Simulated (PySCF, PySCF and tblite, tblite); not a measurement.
# isopropyl formate (C₄H₈O₂): a path driven as rotation about a bond, and NMR exchange, part 2 of 2

PySCF and tblite. Atoms count from 0. The steps go on from the part before.

### 7 Shieldings, saddle of leg 1: PBE0/pcSseg-1

Job settings and geometry (Å):

```
{"job": {"kind": "nmr", "xc": "PBE0", "basis": "pcSseg-1", "pop": false}, "charge": 0, "multiplicity": 1}
C     -0.921142     0.990070     0.056449
C     -0.188264    -0.348574     0.101365
C     -0.572856    -1.242015    -1.068858
O      1.236785    -0.170281     0.017485
C      1.865972     0.493624     1.005048
O      2.408950    -0.025412     1.927029
H     -1.992836     0.813549     0.028425
H     -0.633062     1.542846    -0.834787
H     -0.692816     1.591061     0.934007
H     -0.409943    -0.861131     1.049670
H     -1.631672    -1.479052    -1.020024
H     -0.360413    -0.735177    -2.006116
H      0.001253    -2.163219    -1.034905
H      1.890044     1.593710     0.845214
```

Log:

```text
coarse grid: 11480 points
cycle   1  E = -307.0762452899  dE =  8.077e-01  |g| = 9.119e-01  |ddm| = 3.111e+00
cycle   2  E = -306.7355001763  dE =  3.407e-01  |g| = 1.633e+00  |ddm| = 1.553e+00
cycle   3  E = -307.2252746791  dE = -4.898e-01  |g| = 2.441e-01  |ddm| = 1.097e+00
cycle   4  E = -307.2359845424  dE = -1.071e-02  |g| = 8.103e-02  |ddm| = 2.078e-01
cycle   5  E = -307.2369898800  dE = -1.005e-03  |g| = 2.317e-02  |ddm| = 5.437e-02
cycle   6  E = -307.2370999145  dE = -1.100e-04  |g| = 4.799e-03  |ddm| = 1.631e-02
cycle   7  E = -307.2371044828  dE = -4.568e-06  |g| = 1.039e-03  |ddm| = 3.541e-03
final grid: 110224 points
cycle   8  E = -307.2947957409  dE = -1.820e-05  |g| = 1.395e-02  |ddm| = 2.187e-02
cycle   9  E = -307.2947396960  dE =  5.604e-05  |g| = 2.239e-02  |ddm| = 2.042e-02
cycle  10  E = -307.2948309983  dE = -9.130e-05  |g| = 3.011e-03  |ddm| = 1.305e-02
cycle  11  E = -307.2948326834  dE = -1.685e-06  |g| = 3.915e-04  |ddm| = 1.846e-03
cycle  12  E = -307.2948327079  dE = -2.447e-08  |g| = 1.459e-04  |ddm| = 3.832e-04
cycle  13  E = -307.2948327123  dE = -4.389e-09  |g| = 2.503e-05  |ddm| = 1.188e-04
cycle  14  E = -307.2948327124  dE = -1.276e-10  |g| = 8.149e-06  |ddm| = 2.472e-05
converged SCF energy = -307.2948327124

GIAO shielding tensors (ppm)
atom      isotropic    diamagn.    paramagn.     s11        s22        s33       span
  0 C      162.922     250.503     -87.582    145.844    158.282    184.639     38.795
  1 C      108.140     244.887    -136.747     76.526     91.385    156.509     79.983
  2 C      160.502     247.872     -87.370    141.900    153.701    185.906     44.006
  3 O      132.029     403.379    -271.350     30.745    132.245    233.095    202.350
  4 C       13.616     247.521    -233.904    -94.685     60.781     74.753    169.438
  5 O     -227.513     396.955    -624.468   -608.176   -351.710    277.347    885.523
  6 H       30.649      30.754      -0.105     26.602     28.664     36.681     10.079
  7 H       30.316      31.229      -0.914     27.491     28.546     34.909      7.418
  8 H       29.954      31.246      -1.292     25.695     28.481     35.686      9.991
  9 H       27.253      32.258      -5.005     24.787     26.785     30.187      5.400
 10 H       30.693      29.862       0.831     26.974     28.388     36.717      9.743
 11 H       30.275      30.318      -0.043     27.168     28.921     34.735      7.568
 12 H       29.925      29.691       0.234     25.885     27.741     36.148     10.264
 13 H       22.928      28.047      -5.119     18.754     23.791     26.237      7.483
```

It took 15 s on 1 thread of Arm Neoverse V2, shared host; peak memory 0.71 GiB.

This run: HOMO -8.17 eV, LUMO -0.50 eV; dipole 3.36 D.

The fields below are evaluated on a grid from the run's orbitals.

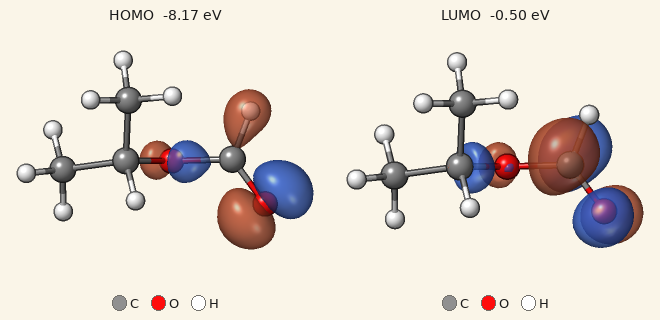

PBE0/pcSseg-1 orbitals near the gap, drawn at the value that encloses 70 % of each; the two colours are the two signs.

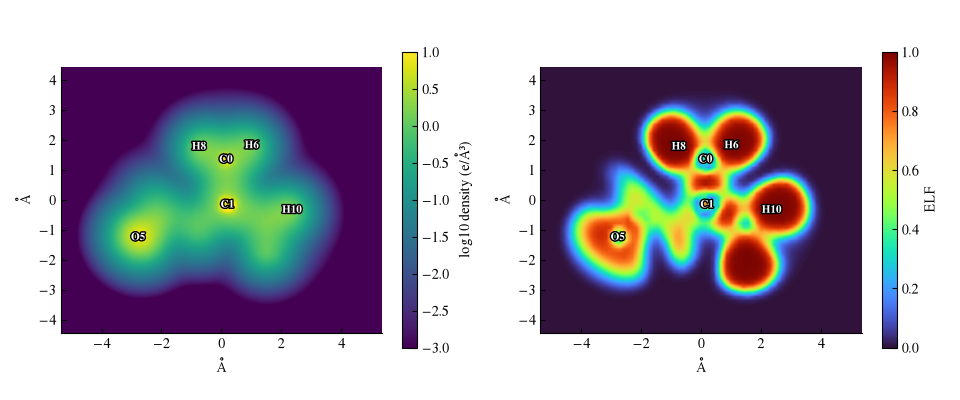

Density (left) and ELF (right) in a plane through or near 6 of the atoms.

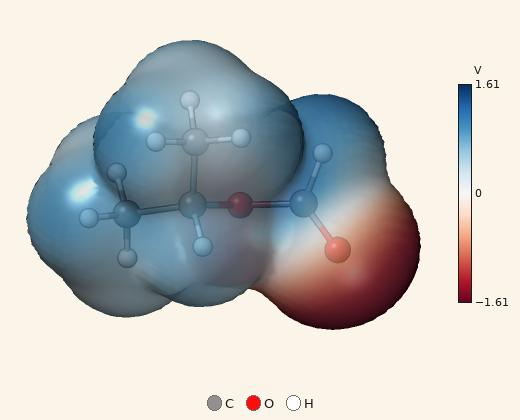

Electrostatic potential on the surface of density 0.002 e/bohr³; red is low, blue high. It runs from -1.61 V near O5 to 1.12 V near H13.

### 8 Shieldings, end: PBE0/pcSseg-1

Job settings and geometry (Å):

```
{"job": {"kind": "nmr", "xc": "PBE0", "basis": "pcSseg-1", "pop": false}, "charge": 0, "multiplicity": 1}
C     -1.025724     1.174533    -0.193336
C     -0.222873    -0.076004     0.148519
C     -0.481277    -1.207769    -0.840325
O      1.166366     0.253913     0.103539
C      1.914896     0.130467     1.181594
O      3.077837     0.386832     1.214263
H     -2.088394     0.951526    -0.167381
H     -0.757701     1.521784    -1.187323
H     -0.813209     1.967304     0.519687
H     -0.470158    -0.409683     1.169143
H     -1.532207    -1.481536    -0.824020
H     -0.211164    -0.887892    -1.842932
H      0.115117    -2.079348    -0.581952
H      1.352198    -0.240672     2.072059
```

Log:

```text
coarse grid: 11480 points
cycle   1  E = -307.0939587872  dE =  8.401e-01  |g| = 9.045e-01  |ddm| = 3.105e+00
cycle   2  E = -306.7174965627  dE =  3.765e-01  |g| = 1.676e+00  |ddm| = 1.643e+00
cycle   3  E = -307.2378760665  dE = -5.204e-01  |g| = 2.742e-01  |ddm| = 1.199e+00
cycle   4  E = -307.2513405400  dE = -1.346e-02  |g| = 9.029e-02  |ddm| = 2.187e-01
cycle   5  E = -307.2526017496  dE = -1.261e-03  |g| = 2.549e-02  |ddm| = 5.753e-02
cycle   6  E = -307.2527393016  dE = -1.376e-04  |g| = 4.851e-03  |ddm| = 1.776e-02
cycle   7  E = -307.2527438687  dE = -4.567e-06  |g| = 1.190e-03  |ddm| = 3.585e-03
final grid: 110224 points
cycle   8  E = -307.3101210900  dE = -1.990e-05  |g| = 1.361e-02  |ddm| = 2.447e-02
cycle   9  E = -307.3100752608  dE =  4.583e-05  |g| = 2.088e-02  |ddm| = 2.000e-02
cycle  10  E = -307.3101549073  dE = -7.965e-05  |g| = 2.738e-03  |ddm| = 1.261e-02
cycle  11  E = -307.3101562923  dE = -1.385e-06  |g| = 4.316e-04  |ddm| = 1.639e-03
cycle  12  E = -307.3101563220  dE = -2.977e-08  |g| = 1.554e-04  |ddm| = 3.831e-04
cycle  13  E = -307.3101563271  dE = -5.021e-09  |g| = 2.781e-05  |ddm| = 1.278e-04
cycle  14  E = -307.3101563272  dE = -1.578e-10  |g| = 9.335e-06  |ddm| = 2.829e-05
converged SCF energy = -307.3101563272

GIAO shielding tensors (ppm)
atom      isotropic    diamagn.    paramagn.     s11        s22        s33       span
  0 C      161.434     248.023     -86.590    143.738    154.680    185.882     42.144
  1 C      112.859     245.170    -132.311     80.220    102.115    156.243     76.022
  2 C      161.409     248.062     -86.653    143.670    154.676    185.879     42.209
  3 O       86.969     402.601    -315.632   -113.499    183.104    191.302    304.801
  4 C       23.576     247.885    -224.309    -71.695     55.714     86.709    158.404
  5 O     -119.446     396.297    -515.744   -415.356   -212.975    269.992    685.347
  6 H       30.644      30.020       0.624     26.646     28.422     36.862     10.216
  7 H       30.155      30.259      -0.104     27.064     28.500     34.901      7.837
  8 H       30.286      30.064       0.223     26.322     28.076     36.461     10.140
  9 H       27.443      32.512      -5.069     26.304     26.359     29.667      3.362
 10 H       30.643      30.054       0.589     26.652     28.413     36.863     10.212
 11 H       30.154      30.288      -0.134     27.063     28.502     34.898      7.835
 12 H       30.288      30.116       0.172     26.322     28.082     36.459     10.137
 13 H       23.606      28.497      -4.891     20.405     24.863     25.549      5.144
```

Run time: 11 s. Hardware: 1 thread of Arm Neoverse V2, shared host; peak memory 0.78 GiB.

Key values: HOMO -8.03 eV, LUMO 0.32 eV; dipole 4.51 D.

### 9 Kinetics and line shapes

Job settings and geometry (Å):

```
{"job": {"smiles": "CC(C)OC=O", "charge": 0, "mult": 1, "motion": "rotation", "what": "ester", "atoms": [4, 3], "drives": [{"terms": [["t", [5, 4, 3, 1], 0.5], ["t", [13, 4, 3, 1], 0.5]], "by": 180, "n": 12}], "study": "path", "level": {"kind": "nmr", "xc": "PBE0", "basis": "pcSseg-1"}, "fields": [250, 700, 800], "first": 5, "seed": 114, "kind": "path"}, "charge": 0, "multiplicity": 1}
C     -1.067307     0.953563     0.182403
C     -0.158786    -0.269207     0.127098
C     -0.503665    -1.194540    -1.030031
O      1.208363     0.156569    -0.062461
C      1.904109     0.466663     1.009893
O      1.537665     0.434287     2.148154
H     -2.098648     0.639621     0.314579
H     -0.983626     1.522614    -0.740656
H     -0.786024     1.590517     1.017622
H     -0.209009    -0.806977     1.082688
H     -1.515747    -1.570109    -0.911058
H     -0.432158    -0.653952    -1.970189
H      0.184036    -2.035544    -1.059620
H      2.920118     0.766022     0.695826
```

Log:

```text
stationary points (kcal/mol above the start)
  n  kind          group   xTB      DFT    lowest mode
  0  minimum      C1       0.00     0.00      42.4
  1  saddle       C1      16.11    14.31    -254.6
  2  minimum      Cs       4.79     4.80      18.6

GFN2-xTB energies: T/K, barrier G, reaction G (kcal/mol), k forward, k back (1/s)
 150.00    15.20     4.26   2.27e-10   0.000727
 200.00    15.23     4.18   9.47e-05       7.03
 250.00    15.28     4.10      0.229   1.76e+03
 298.15    15.34     4.02       35.6   6.32e+04
 350.00    15.41     3.93   1.75e+03      1e+06
 400.00    15.49     3.85   2.89e+04   7.32e+06
 500.00    15.67     3.68   1.48e+06    1.2e+08

PBE0/pcSseg-1 + D3(BJ) energies: T/K, barrier G, reaction G (kcal/mol), k forward, k back (1/s)
 150.00    13.40     4.27   9.48e-08       0.31
 200.00    13.43     4.19    0.00875        661
 250.00    13.48     4.11       8.56   6.68e+04
 298.15    13.54     4.03        742   1.33e+06
 350.00    13.61     3.94   2.32e+04   1.34e+07
 400.00    13.69     3.86   2.77e+05   7.09e+07
 500.00    13.87     3.69   9.05e+06   7.39e+08
```

Barriers by level (kcal/mol; entropies in cal/(mol K)). Zero-point and thermal terms come from xTB in every row. ΔG‡ leaves symmetry out; the rate counts one path; effective ΔG‡, where given, is the barrier that would give that rate by Eyring's equation alone:

```
                 level    ΔE‡  with zero-point    ΔH‡   ΔS‡  ΔG‡ (298 K)  ΔE of reaction  k at 298 K (1/s)  effective ΔG‡
              GFN2-xTB  16.11            15.17  14.93  -1.4        15.34            4.79                36          15.34
PBE0/pcSseg-1 + D3(BJ)  14.31            13.37  13.13  -1.4        13.54            4.80           7.4e+02          13.54
```

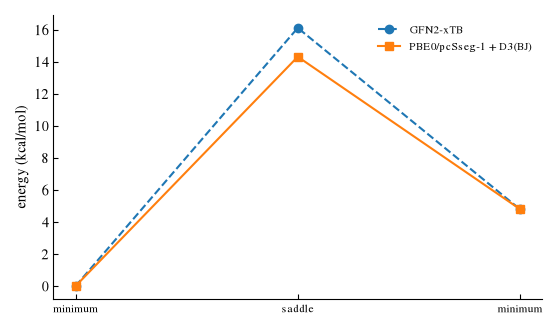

The xTB stationary points, at both levels.

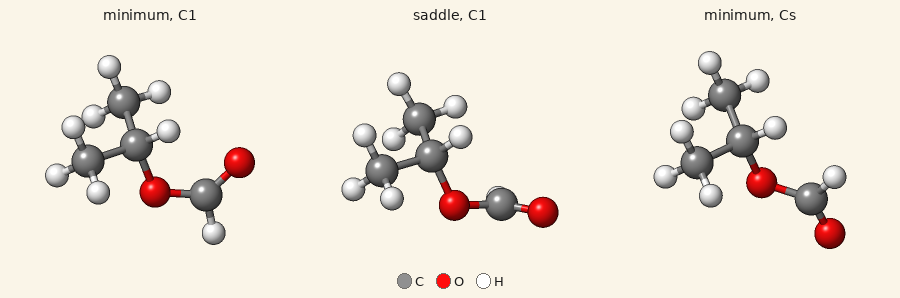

The stationary points in order.

Sites that the driver pairs across this motion, and where their lines would merge (no couplings; faster rotations or exchange between molecules can average them sooner):

```
nucleus                                                       sites: shielding (ppm)  proton frequency (MHz)  spread (Hz)  coalescence (K)  lines at 298 K
    ¹⁷O                                                 O5: -102.7; O5 (end): -119.4                     800         1813        not given               –
    ¹³C                                                   C1: 117.8; C1 (end): 112.9                     800          993        not given               –
     ¹H                                                   H9: 26.44; H9 (end): 27.44                     800          801        not given               –
    ¹⁷O                                                     O3: 91.6; O3 (end): 87.0                     800          500        not given               –
    ¹³C                                    C0: 163.4; C2: 163.1; C0, C2 (end): 161.4                     800          393        not given               –
    ¹³C                                                     C4: 21.8; C4 (end): 23.6                     800          361        not given               –
     ¹H  H6, H7, H8: 30.41; H10, H11, H12: 30.39; H6, H7, H8 and 3 more (end): 30.36                     800           35        not given               –
```

A dash: the driver gave no coalescence for this row (it judged the minor form too scarce).

Rows that set an atom against itself at the end compare its shielding in the two forms.

Lines of quadrupolar nuclei are broad, so their coalescence could hardly be seen.

### 10 Outcome

The summary covers parts 1 to 2.

| quantity | value |
| --- | --- |
| barrier (PBE0/pcSseg-1 + D3(BJ)) | ΔE‡ 14.3, ΔG‡(298 K) 13.5 kcal/mol |
| barrier (GFN2-xTB) | ΔE‡ 16.1 kcal/mol |
| rate at 298 K | 7.4e+02 s⁻¹ |
| end of the path | 4.8 kcal/mol from the start |

**Reading.** DFT puts the top 14.3 kcal/mol above the start (xTB: 16.1); the rate from the DFT barrier is 7.4e+02 s⁻¹ at 298 K. An error of 1.4 kcal/mol changes that rate tenfold.
